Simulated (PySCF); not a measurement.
# CH5GeNSi: core binding energies at several levels of theory

Aim: compute the core binding energies of CH5GeNSi (`N#[C][GeH2][SiH3]`) at several levels, and see how far they spread and what each costs.

Computed with PySCF 2.14.0, with density-fitted response routines of our own, on a single molecule in the gas phase. Atoms are numbered from 0 throughout.

## 1. The starting structure

9 atoms, charge 0, multiplicity 1; geometry from: GFN2-xTB. The atoms were then displaced at random by about 0.01 Å, so the start is not that level's minimum.

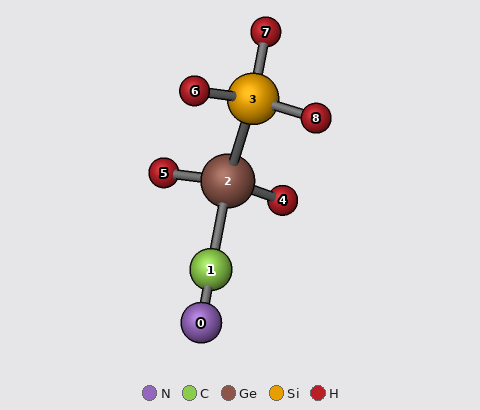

As it starts; nitrogen purple, carbon green, germanium brown, silicon amber, hydrogen red, atoms numbered.

## 2. Optimising the geometry at PBE0-D3(BJ)/def2-SVP

The job: settings as JSON, then the geometry in Å.

```
{"job": {"xc": "PBE0", "basis": "def2-SVP", "d3": "d3bj", "grid": 1, "shake": 0.01, "kind": "geom"}, "charge": 0, "multiplicity": 1}
N      2.898960    -1.207060    -0.381500
C      2.018380    -0.438680    -0.230840
Ge     0.526320     0.752770     0.023040
Si    -1.451220    -0.417170     0.078700
H      0.973830     1.494350     1.261210
H      0.766010     1.762520    -1.076850
H     -1.653640    -1.120470    -1.189210
H     -2.566300     0.531650     0.278880
H     -1.454530    -1.375070     1.202860
```

Run with:

```
$ OMP_NUM_THREADS=1 python probes_run.py task.json out
```

The driver reads the jobs from task.json and runs them one after another.

What it wrote:

```text
step   0  E = -2461.41277120  max force = 0.035261
step   1  E = -2461.41751991  max force = 0.012244
step   2  E = -2461.41826140  max force = 0.005632
step   3  E = -2461.41846765  max force = 0.001338
step   4  E = -2461.41850659  max force = 0.000852
step   5  E = -2461.41855876  max force = 0.000834
step   6  E = -2461.41856492  max force = 0.000257
optimisation converged
```

Run time: 48 s. Hardware: 1 thread of Arm Neoverse N1, shared host.

The steps of the relaxation:

| step | energy from step 0 (eV) | largest force component (eV/Å) |
| --- | --- | --- |
| 0 | 0.0000 | 1.8132 |
| 1 | -0.1292 | 0.6296 |
| 2 | -0.1494 | 0.2896 |
| 3 | -0.1550 | 0.0688 |
| 4 | -0.1561 | 0.0438 |
| 5 | -0.1575 | 0.0429 |
| 6 | -0.1577 | 0.0132 |

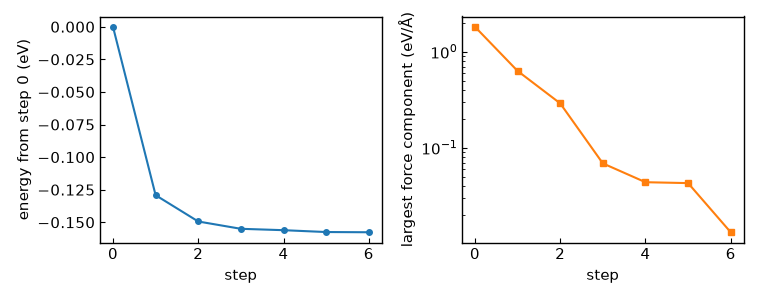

Energy and largest force along the relaxation.

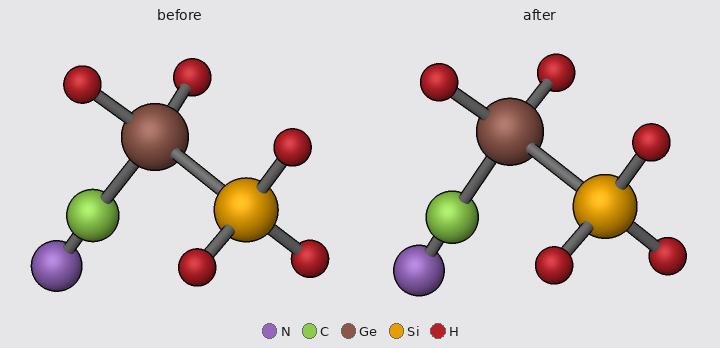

The geometry before (left) and after (right).

Distances of close pairs at the start and the end, largest changes first:

| bond | before (Å) | after (Å) | change (Å) |
| --- | --- | --- | --- |
| Ge2–Si3 | 2.298 | 2.384 | +0.086 |
| Si3–H6 | 1.464 | 1.491 | +0.027 |
| Ge2–H4 | 1.511 | 1.535 | +0.024 |
| Ge2–H5 | 1.512 | 1.535 | +0.023 |
| N0–C1 | 1.178 | 1.160 | -0.018 |
| Si3–H7 | 1.478 | 1.493 | +0.015 |
| Si3–H8 | 1.477 | 1.491 | +0.014 |
| C1–Ge2 | 1.926 | 1.930 | +0.003 |

The next job starts from the end point, and lists it.

| at the end point | value |
| --- | --- |
| point group (found at 0.08 Å tolerance) | Cs |
| rotational constants (GHz, main isotopes) | 5.763, 2.114, 1.608 |
| dipole moment (D) | 3.92 |

## 3. Core holes by ΔSCF: SCAN, X2C

The job: settings as JSON, then the geometry in Å.

```
{"job": {"kind": "xps"}, "charge": 0, "multiplicity": 1}
N      2.825201    -1.311817    -0.388678
C      2.012805    -0.498447    -0.234679
Ge     0.611114     0.802527     0.022986
Si    -1.447885    -0.397373     0.086353
H      0.939774     1.520315     1.339446
H      0.715579     1.778571    -1.156996
H     -1.628051    -1.117829    -1.206907
H     -2.562748     0.575234     0.287124
H     -1.407881    -1.368220     1.217692
```

Level: delta-SCF UKS SCAN, pcX-2 on the ionised atom, pcseg-1 elsewhere, spin-free X2C.

What it wrote:

```text
ground state, core basis on atom 0 (N), 129 functions
  cycle   1  E = -2479.80277698  |g| = 3.88e-01
  cycle   2  E = -2479.59274558  |g| = 9.95e-01
  cycle   3  E = -2479.83396067  |g| = 1.81e-01
  cycle   4  E = -2479.84146411  |g| = 3.24e-02
  cycle   5  E = -2479.84177004  |g| = 6.30e-03
  cycle   6  E = -2479.84178102  |g| = 2.87e-03
  cycle   7  E = -2479.84178459  |g| = 5.60e-04
  cycle   8  E = -2479.84178111  |g| = 1.17e-04
  E(ground) = -2480.00606060 Eh
hole in N 1s of atom 0
  cycle   1  E = -2464.24914184  |g| = 1.84e+00
  cycle   2  E = -2460.00787541  |g| = 2.74e+00
  cycle   3  E = -2464.24879851  |g| = 9.37e-01
  cycle   4  E = -2464.71930871  |g| = 7.70e-01
  cycle   5  E = -2464.90533949  |g| = 3.60e-01
  cycle   6  E = -2464.95810446  |g| = 5.13e-02
  cycle   7  E = -2464.96020985  |g| = 1.82e-02
  cycle   8  E = -2464.96059899  |g| = 9.23e-03
  cycle   9  E = -2464.96072006  |g| = 5.25e-03
  cycle  10  E = -2464.96077396  |g| = 2.72e-03
  cycle  11  E = -2464.96078558  |g| = 7.24e-04
  cycle  12  E = -2464.96078633  |g| = 2.97e-04
  E(ion) = -2465.12502420 Eh   <S^2> = 0.8208   hole on atom = 1.000   binding energy = 404.934 eV
ground state, core basis on atom 1 (C), 129 functions
  cycle   1  E = -2479.83297937  |g| = 5.82e-02
  cycle   2  E = -2479.83248811  |g| = 5.06e-02
  cycle   3  E = -2479.83203058  |g| = 6.69e-02
  cycle   4  E = -2479.83305747  |g| = 4.02e-03
  cycle   5  E = -2479.83305912  |g| = 2.98e-04
  E(ground) = -2480.00035074 Eh
hole in C 1s of atom 1
  cycle   1  E = -2468.55871951  |g| = 1.50e+00
  cycle   2  E = -2462.37879713  |g| = 2.68e+00
  cycle   3  E = -2464.23389984  |g| = 1.90e+00
  cycle   4  E = -2468.86358286  |g| = 7.48e-01
  cycle   5  E = -2469.01804177  |g| = 4.75e-01
  cycle   6  E = -2469.11354690  |g| = 6.21e-02
  cycle   7  E = -2469.11637091  |g| = 2.22e-02
  cycle   8  E = -2469.11687453  |g| = 1.08e-02
  cycle   9  E = -2469.11701178  |g| = 5.33e-03
  cycle  10  E = -2469.11706298  |g| = 3.58e-03
  cycle  11  E = -2469.11711940  |g| = 1.10e-03
  cycle  12  E = -2469.11712465  |g| = 3.60e-04
  E(ion) = -2469.28314657 Eh   <S^2> = 0.8270   hole on atom = 1.000   binding energy = 291.630 eV
ground state, core basis on atom 3 (Si), 140 functions
  cycle   1  E = -2479.91928281  |g| = 2.87e-01
  cycle   2  E = -2479.91885747  |g| = 5.84e-02
  cycle   3  E = -2479.91439304  |g| = 1.48e-01
  cycle   4  E = -2479.91942300  |g| = 1.71e-02
  cycle   5  E = -2479.91947455  |g| = 1.55e-03
  cycle   6  E = -2479.91947541  |g| = 1.59e-04
  E(ground) = -2480.04302434 Eh
hole in Si 1s of atom 3
  cycle   1  E = -2410.96766885  |g| = 4.35e+00
  cycle   2  E = -2411.04101125  |g| = 2.13e+00
  cycle   3  E = -2411.55050769  |g| = 8.82e-01
  cycle   4  E = -2411.77383464  |g| = 7.13e-01
  cycle   5  E = -2411.97731157  |g| = 3.32e-01
  cycle   6  E = -2412.03537294  |g| = 3.21e-02
  cycle   7  E = -2412.03593309  |g| = 1.28e-02
  cycle   8  E = -2412.03601924  |g| = 5.40e-03
  cycle   9  E = -2412.03603846  |g| = 9.31e-04
  cycle  10  E = -2412.03603927  |g| = 2.62e-04
  E(ion) = -2412.16721239 Eh   <S^2> = 0.7527   hole on atom = 1.000   binding energy = 1846.995 eV
hole in Si 2p of atom 3
  cycle   1  E = -2475.62497204  |g| = 1.23e+00
  cycle   2  E = -2475.47406917  |g| = 1.10e+00
  cycle   3  E = -2475.88081032  |g| = 3.69e-01
  cycle   4  E = -2475.90622196  |g| = 3.28e-01
  cycle   5  E = -2475.95348054  |g| = 8.13e-02
  cycle   6  E = -2475.95734020  |g| = 1.08e-02
  cycle   7  E = -2475.95740025  |g| = 4.93e-03
  cycle   8  E = -2475.95741440  |g| = 8.68e-04
  cycle   9  E = -2475.95741880  |g| = 2.30e-04
  E(ion) = -2476.09174174 Eh   <S^2> = 0.7530   hole on atom = 1.002   binding energy = 107.520 eV
  2p3/2 = 107.299 eV   2p1/2 = 107.922 eV
```

Run time: 28 s. Hardware: 1 thread of Arm Neoverse N1, shared host.

The holes in one table. −ε is the ground-state orbital energy:

| hole | stands for | environment | ΔSCF (eV; 2p as the shell's mean) | −ε (eV) | ⟨S²⟩ |
| --- | --- | --- | --- | --- | --- |
| N1s on N0 | N0 | nitrile nitrogen | 404.93 | 386.1 | 0.821 |
| C1s on C1 | C1 | nitrile carbon | 291.63 | 274.4 | 0.827 |
| Si1s on Si3 | Si3 | silicon bonded to Ge, 3 H | 1846.99 | 1794.1 | 0.753 |
| Si2p on Si3 | Si3 | silicon bonded to Ge, 3 H | 107.51 | 96.9 | 0.753 |

With the spin-orbit splitting: Si3 2p3/2 107.30, 2p1/2 107.92 eV. The table gives each 2p level as the mean over the whole 2p shell (two parts 2p3/2, one part 2p1/2), which differs a little from the single hole in the log.

## 4. X-ray photoelectron lines: B3LYP, X2C

Settings changed since step 3:

```diff
@@ -1,2 +1,2 @@
-{"job": {"kind": "xps"}, "charge": 0, "multiplicity": 1}
+{"job": {"kind": "xps", "xc": "B3LYP"}, "charge": 0, "multiplicity": 1}
 N      2.825201    -1.311817    -0.388678
```

Level: delta-SCF UKS B3LYP, pcX-2 on the ionised atom, pcseg-1 elsewhere, spin-free X2C.

What it wrote:

```text
ground state, core basis on atom 0 (N), 129 functions
  cycle   1  E = -2479.95701628  |g| = 4.16e-01
  cycle   2  E = -2479.76239320  |g| = 1.00e+00
  cycle   3  E = -2479.99996259  |g| = 9.46e-02
  cycle   4  E = -2480.00208821  |g| = 3.13e-02
  cycle   5  E = -2480.00235534  |g| = 2.95e-03
  cycle   6  E = -2480.00235743  |g| = 8.86e-04
  cycle   7  E = -2480.00235913  |g| = 1.10e-04
  E(ground) = -2480.00609067 Eh
hole in N 1s of atom 0
  cycle   1  E = -2464.41852138  |g| = 1.85e+00
  cycle   2  E = -2462.48007071  |g| = 2.52e+00
  cycle   3  E = -2464.94658957  |g| = 4.92e-01
  cycle   4  E = -2465.03236627  |g| = 3.57e-01
  cycle   5  E = -2465.10539234  |g| = 1.83e-01
  cycle   6  E = -2465.11819941  |g| = 2.45e-02
  cycle   7  E = -2465.11856357  |g| = 7.00e-03
  cycle   8  E = -2465.11861425  |g| = 2.36e-03
  cycle   9  E = -2465.11862834  |g| = 1.36e-03
  cycle  10  E = -2465.11863223  |g| = 2.95e-04
  E(ion) = -2465.12236696 Eh   <S^2> = 0.7773   hole on atom = 1.000   binding energy = 405.007 eV
ground state, core basis on atom 1 (C), 129 functions
  cycle   1  E = -2479.99538084  |g| = 5.44e-02
  cycle   2  E = -2479.99365043  |g| = 9.64e-02
  cycle   3  E = -2479.99555029  |g| = 2.37e-02
  cycle   4  E = -2479.99566957  |g| = 3.07e-03
  cycle   5  E = -2479.99567164  |g| = 1.33e-04
  E(ground) = -2479.99925480 Eh
hole in C 1s of atom 1
  cycle   1  E = -2468.72521326  |g| = 1.51e+00
  cycle   2  E = -2465.25161515  |g| = 2.49e+00
  cycle   3  E = -2468.89047537  |g| = 7.27e-01
  cycle   4  E = -2469.04378296  |g| = 7.61e-01
  cycle   5  E = -2469.26194799  |g| = 1.57e-01
  cycle   6  E = -2469.27292717  |g| = 2.96e-02
  cycle   7  E = -2469.27355063  |g| = 7.08e-03
  cycle   8  E = -2469.27364672  |g| = 3.85e-03
  cycle   9  E = -2469.27369318  |g| = 2.19e-03
  cycle  10  E = -2469.27371147  |g| = 9.30e-04
  cycle  11  E = -2469.27371425  |g| = 2.54e-04
  E(ion) = -2469.27737905 Eh   <S^2> = 0.7834   hole on atom = 1.000   binding energy = 291.757 eV
ground state, core basis on atom 3 (Si), 140 functions
  cycle   1  E = -2480.05370367  |g| = 1.64e-01
  cycle   2  E = -2480.05355208  |g| = 4.76e-02
  cycle   3  E = -2480.05256029  |g| = 7.87e-02
  cycle   4  E = -2480.05386092  |g| = 1.58e-02
  cycle   5  E = -2480.05390839  |g| = 1.26e-03
  cycle   6  E = -2480.05391156  |g| = 1.13e-04
  E(ground) = -2480.05727566 Eh
hole in Si 1s of atom 3
  cycle   1  E = -2411.13972286  |g| = 4.39e+00
  cycle   2  E = -2411.48072037  |g| = 2.00e+00
  cycle   3  E = -2412.03007837  |g| = 5.99e-01
  cycle   4  E = -2412.14400096  |g| = 4.15e-01
  cycle   5  E = -2412.20749536  |g| = 2.10e-01
  cycle   6  E = -2412.22869471  |g| = 1.12e-02
  cycle   7  E = -2412.22875362  |g| = 5.83e-03
  cycle   8  E = -2412.22877468  |g| = 8.36e-04
  cycle   9  E = -2412.22877474  |g| = 2.20e-04
  E(ion) = -2412.23211395 Eh   <S^2> = 0.7520   hole on atom = 1.000   binding energy = 1845.617 eV
hole in Si 2p of atom 3
  cycle   1  E = -2475.76713761  |g| = 1.22e+00
  cycle   2  E = -2475.76720198  |g| = 9.87e-01
  cycle   3  E = -2476.08226458  |g| = 2.04e-01
  cycle   4  E = -2476.08564607  |g| = 2.09e-01
  cycle   5  E = -2476.10395354  |g| = 4.84e-02
  cycle   6  E = -2476.10524467  |g| = 5.52e-03
  cycle   7  E = -2476.10526200  |g| = 1.12e-03
  cycle   8  E = -2476.10526458  |g| = 3.66e-04
  E(ion) = -2476.10860888 Eh   <S^2> = 0.7531   hole on atom = 1.002   binding energy = 107.449 eV
  2p3/2 = 107.219 eV   2p1/2 = 107.838 eV
```

It took 42 s on 1 thread of Arm Neoverse N1, shared host; peak memory 0.56 GiB.

The holes in one table. −ε is the ground-state orbital energy:

| hole | stands for | environment | ΔSCF (eV; 2p as the shell's mean) | −ε (eV) | ⟨S²⟩ |
| --- | --- | --- | --- | --- | --- |
| N1s on N0 | N0 | nitrile nitrogen | 405.01 | 389.9 | 0.777 |
| C1s on C1 | C1 | nitrile carbon | 291.76 | 277.8 | 0.783 |
| Si1s on Si3 | Si3 | silicon bonded to Ge, 3 H | 1845.62 | 1803.6 | 0.752 |
| Si2p on Si3 | Si3 | silicon bonded to Ge, 3 H | 107.43 | 99.5 | 0.753 |

With the spin-orbit splitting: Si3 2p3/2 107.22, 2p1/2 107.84 eV. The table gives each 2p level as the mean over the whole 2p shell (two parts 2p3/2, one part 2p1/2), which differs a little from the single hole in the log.

## 5. Core-electron binding energies: PBE0, X2C

Settings changed since step 4:

```diff
@@ -1,2 +1,2 @@
-{"job": {"kind": "xps", "xc": "B3LYP"}, "charge": 0, "multiplicity": 1}
+{"job": {"kind": "xps", "xc": "PBE0"}, "charge": 0, "multiplicity": 1}
 N      2.825201    -1.311817    -0.388678
```

With the program's defaults for keys left out, this is: delta-SCF UKS PBE0, pcX-2 on the ionised atom, pcseg-1 elsewhere, spin-free X2C.

What it wrote:

```text
ground state, core basis on atom 0 (N), 129 functions
  cycle   1  E = -2479.37948810  |g| = 3.87e-01
  cycle   2  E = -2479.23520281  |g| = 8.83e-01
  cycle   3  E = -2479.41839184  |g| = 7.15e-02
  cycle   4  E = -2479.41963584  |g| = 2.81e-02
  cycle   5  E = -2479.41984394  |g| = 2.19e-03
  cycle   6  E = -2479.41984724  |g| = 7.33e-04
  cycle   7  E = -2479.41984758  |g| = 1.20e-04
  E(ground) = -2479.42285441 Eh
hole in N 1s of atom 0
  cycle   1  E = -2463.85238690  |g| = 1.85e+00
  cycle   2  E = -2462.40490720  |g| = 2.32e+00
  cycle   3  E = -2464.41533666  |g| = 4.73e-01
  cycle   4  E = -2464.52328161  |g| = 1.98e-01
  cycle   5  E = -2464.54916025  |g| = 1.11e-01
  cycle   6  E = -2464.55425487  |g| = 1.91e-02
  cycle   7  E = -2464.55450799  |g| = 6.90e-03
  cycle   8  E = -2464.55457704  |g| = 3.17e-03
  cycle   9  E = -2464.55460920  |g| = 1.50e-03
  cycle  10  E = -2464.55461430  |g| = 2.89e-04
  E(ion) = -2464.55763304 Eh   <S^2> = 0.7873   hole on atom = 1.000   binding energy = 404.503 eV
ground state, core basis on atom 1 (C), 129 functions
  cycle   1  E = -2479.41308454  |g| = 6.97e-02
  cycle   2  E = -2479.41133972  |g| = 9.83e-02
  cycle   3  E = -2479.41315426  |g| = 3.64e-02
  cycle   4  E = -2479.41343973  |g| = 9.44e-04
  cycle   5  E = -2479.41344408  |g| = 9.43e-05
  E(ground) = -2479.41633278 Eh
hole in C 1s of atom 1
  cycle   1  E = -2468.16171757  |g| = 1.51e+00
  cycle   2  E = -2467.18641906  |g| = 1.94e+00
  cycle   3  E = -2468.55882221  |g| = 6.00e-01
  cycle   4  E = -2468.65374454  |g| = 3.52e-01
  cycle   5  E = -2468.70686356  |g| = 7.41e-02
  cycle   6  E = -2468.71077421  |g| = 1.24e-02
  cycle   7  E = -2468.71102215  |g| = 6.59e-03
  cycle   8  E = -2468.71118816  |g| = 3.94e-03
  cycle   9  E = -2468.71127114  |g| = 1.64e-03
  cycle  10  E = -2468.71127625  |g| = 5.25e-04
  cycle  11  E = -2468.71127554  |g| = 6.71e-05
  E(ion) = -2468.71425232 Eh   <S^2> = 0.8015   hole on atom = 1.000   binding energy = 291.218 eV
ground state, core basis on atom 3 (Si), 140 functions
  cycle   1  E = -2479.47040585  |g| = 2.08e-01
  cycle   2  E = -2479.47022328  |g| = 4.29e-02
  cycle   3  E = -2479.46908691  |g| = 8.24e-02
  cycle   4  E = -2479.47055806  |g| = 1.04e-02
  cycle   5  E = -2479.47058054  |g| = 1.04e-03
  cycle   6  E = -2479.47058101  |g| = 7.92e-05
  E(ground) = -2479.47321041 Eh
hole in Si 1s of atom 3
  cycle   1  E = -2410.58745135  |g| = 4.38e+00
  cycle   2  E = -2411.05472465  |g| = 1.86e+00
  cycle   3  E = -2411.53953949  |g| = 5.03e-01
  cycle   4  E = -2411.62358839  |g| = 3.28e-01
  cycle   5  E = -2411.66365819  |g| = 1.61e-01
  cycle   6  E = -2411.67600298  |g| = 8.01e-03
  cycle   7  E = -2411.67603457  |g| = 3.83e-03
  cycle   8  E = -2411.67604208  |g| = 5.94e-04
  cycle   9  E = -2411.67604396  |g| = 1.97e-04
  E(ion) = -2411.67865235 Eh   <S^2> = 0.7520   hole on atom = 1.000   binding energy = 1844.784 eV
hole in Si 2p of atom 3
  cycle   1  E = -2475.19670408  |g| = 1.22e+00
  cycle   2  E = -2475.25726614  |g| = 9.02e-01
  cycle   3  E = -2475.51745343  |g| = 1.71e-01
  cycle   4  E = -2475.52034940  |g| = 1.72e-01
  cycle   5  E = -2475.53285926  |g| = 3.92e-02
  cycle   6  E = -2475.53369947  |g| = 4.10e-03
  cycle   7  E = -2475.53371206  |g| = 1.04e-03
  cycle   8  E = -2475.53371190  |g| = 3.67e-04
  E(ion) = -2475.53632181 Eh   <S^2> = 0.7538   hole on atom = 1.002   binding energy = 107.128 eV
  2p3/2 = 106.900 eV   2p1/2 = 107.516 eV
```

It took 41 s on 1 thread of Arm Neoverse N1, shared host; peak memory 0.56 GiB.

Binding energies by hole, beside the orbital energy of the ground state; the difference holds orbital relaxation and, for a density functional, its self-interaction error:

| hole | stands for | environment | ΔSCF (eV; 2p as the shell's mean) | −ε (eV) | ⟨S²⟩ |
| --- | --- | --- | --- | --- | --- |
| N1s on N0 | N0 | nitrile nitrogen | 404.50 | 391.7 | 0.787 |
| C1s on C1 | C1 | nitrile carbon | 291.22 | 279.2 | 0.802 |
| Si1s on Si3 | Si3 | silicon bonded to Ge, 3 H | 1844.78 | 1807.4 | 0.752 |
| Si2p on Si3 | Si3 | silicon bonded to Ge, 3 H | 107.11 | 100.3 | 0.754 |

With the spin-orbit splitting: Si3 2p3/2 106.90, 2p1/2 107.52 eV. The table gives each 2p level as the mean over the whole 2p shell (two parts 2p3/2, one part 2p1/2), which differs a little from the single hole in the log.

## 6. X-ray photoelectron lines: PBE, X2C

Settings changed since step 5:

```diff
@@ -1,2 +1,2 @@
-{"job": {"kind": "xps", "xc": "PBE0"}, "charge": 0, "multiplicity": 1}
+{"job": {"kind": "xps", "xc": "PBE"}, "charge": 0, "multiplicity": 1}
 N      2.825201    -1.311817    -0.388678
```

With the program's defaults for keys left out, this is: delta-SCF UKS PBE, pcX-2 on the ionised atom, pcseg-1 elsewhere, spin-free X2C.

What it wrote:

```text
ground state, core basis on atom 0 (N), 129 functions
  cycle   1  E = -2479.30446106  |g| = 4.11e-01
  cycle   2  E = -2479.00170633  |g| = 1.16e+00
  cycle   3  E = -2479.33697353  |g| = 2.12e-01
  cycle   4  E = -2479.34693770  |g| = 4.46e-02
  cycle   5  E = -2479.34756248  |g| = 8.09e-03
  cycle   6  E = -2479.34759213  |g| = 2.58e-03
  cycle   7  E = -2479.34759012  |g| = 4.83e-04
  E(ground) = -2479.35174793 Eh
hole in N 1s of atom 0
  cycle   1  E = -2463.79625811  |g| = 1.86e+00
  cycle   2  E = -2459.02308900  |g| = 2.93e+00
  cycle   3  E = -2463.65061784  |g| = 1.02e+00
  cycle   4  E = -2464.15185264  |g| = 9.30e-01
  cycle   5  E = -2464.42415642  |g| = 4.04e-01
  cycle   6  E = -2464.49566316  |g| = 6.31e-02
  cycle   7  E = -2464.49844403  |g| = 2.12e-02
  cycle   8  E = -2464.49879921  |g| = 5.86e-03
  cycle   9  E = -2464.49882392  |g| = 1.96e-03
  cycle  10  E = -2464.49882634  |g| = 5.76e-04
  cycle  11  E = -2464.49882651  |g| = 2.88e-04
  E(ion) = -2464.50299919 Eh   <S^2> = 0.7743   hole on atom = 1.000   binding energy = 404.055 eV
ground state, core basis on atom 1 (C), 129 functions
  cycle   1  E = -2479.34010926  |g| = 8.71e-02
  cycle   2  E = -2479.33343576  |g| = 1.81e-01
  cycle   3  E = -2479.33989477  |g| = 5.91e-02
  cycle   4  E = -2479.34065950  |g| = 6.29e-03
  cycle   5  E = -2479.34066980  |g| = 3.78e-04
  E(ground) = -2479.34466819 Eh
hole in C 1s of atom 1
  cycle   1  E = -2468.10381225  |g| = 1.52e+00
  cycle   2  E = -2461.42690737  |g| = 2.86e+00
  cycle   3  E = -2463.51710179  |g| = 1.98e+00
  cycle   4  E = -2468.35009218  |g| = 8.39e-01
  cycle   5  E = -2468.53346217  |g| = 5.25e-01
  cycle   6  E = -2468.65098364  |g| = 8.46e-02
  cycle   7  E = -2468.65600827  |g| = 2.78e-02
  cycle   8  E = -2468.65654950  |g| = 1.21e-02
  cycle   9  E = -2468.65664051  |g| = 3.84e-03
  cycle  10  E = -2468.65665333  |g| = 1.04e-03
  cycle  11  E = -2468.65665539  |g| = 4.20e-04
  E(ion) = -2468.66076516 Eh   <S^2> = 0.7770   hole on atom = 1.000   binding energy = 290.724 eV
ground state, core basis on atom 3 (Si), 140 functions
  cycle   1  E = -2479.39892059  |g| = 2.66e-01
  cycle   2  E = -2479.39816068  |g| = 7.19e-02
  cycle   3  E = -2479.39044923  |g| = 1.98e-01
  cycle   4  E = -2479.39904729  |g| = 2.24e-02
  cycle   5  E = -2479.39913924  |g| = 3.40e-03
  cycle   6  E = -2479.39914560  |g| = 3.32e-04
  E(ground) = -2479.40282867 Eh
hole in Si 1s of atom 3
  cycle   1  E = -2410.54915853  |g| = 4.42e+00
  cycle   2  E = -2408.50127128  |g| = 3.04e+00
  cycle   3  E = -2401.67603352  |g| = 2.76e+00
  cycle   4  E = -2404.88612939  |g| = 2.11e+00
  cycle   5  E = -2411.46010052  |g| = 5.26e-01
  cycle   6  E = -2411.35395721  |g| = 7.71e-01
  cycle   7  E = -2411.59894125  |g| = 2.99e-01
  cycle   8  E = -2411.63893126  |g| = 1.05e-01
  cycle   9  E = -2411.64601315  |g| = 3.31e-02
  cycle  10  E = -2411.64666769  |g| = 8.57e-03
  cycle  11  E = -2411.64670542  |g| = 1.88e-03
  cycle  12  E = -2411.64670830  |g| = 4.46e-04
  E(ion) = -2411.65036230 Eh   <S^2> = 0.7516   hole on atom = 1.000   binding energy = 1843.639 eV
hole in Si 2p of atom 3
  cycle   1  E = -2475.13432036  |g| = 1.23e+00
  cycle   2  E = -2474.66512595  |g| = 1.37e+00
  cycle   3  E = -2475.29704381  |g| = 5.80e-01
  cycle   4  E = -2475.38157644  |g| = 4.49e-01
  cycle   5  E = -2475.46295248  |g| = 1.40e-01
  cycle   6  E = -2475.47418270  |g| = 2.18e-02
  cycle   7  E = -2475.47446891  |g| = 6.34e-03
  cycle   8  E = -2475.47449344  |g| = 1.22e-03
  cycle   9  E = -2475.47449544  |g| = 2.38e-04
  E(ion) = -2475.47814920 Eh   <S^2> = 0.7523   hole on atom = 1.002   binding energy = 106.796 eV
  2p3/2 = 106.561 eV   2p1/2 = 107.184 eV
```

Run time: 20 s. Hardware: 1 thread of Arm Neoverse N1, shared host.

Binding energies by hole, beside the orbital energy of the ground state; the difference holds orbital relaxation and, for a density functional, its self-interaction error:

| hole | stands for | environment | ΔSCF (eV; 2p as the shell's mean) | −ε (eV) | ⟨S²⟩ |
| --- | --- | --- | --- | --- | --- |
| N1s on N0 | N0 | nitrile nitrogen | 404.06 | 380.7 | 0.774 |
| C1s on C1 | C1 | nitrile carbon | 290.72 | 269.9 | 0.777 |
| Si1s on Si3 | Si3 | silicon bonded to Ge, 3 H | 1843.64 | 1784.2 | 0.752 |
| Si2p on Si3 | Si3 | silicon bonded to Ge, 3 H | 106.77 | 94.8 | 0.752 |

With the spin-orbit splitting: Si3 2p3/2 106.56, 2p1/2 107.18 eV. The table gives each 2p level as the mean over the whole 2p shell (two parts 2p3/2, one part 2p1/2), which differs a little from the single hole in the log.

(Continued in part 2 of 2.)
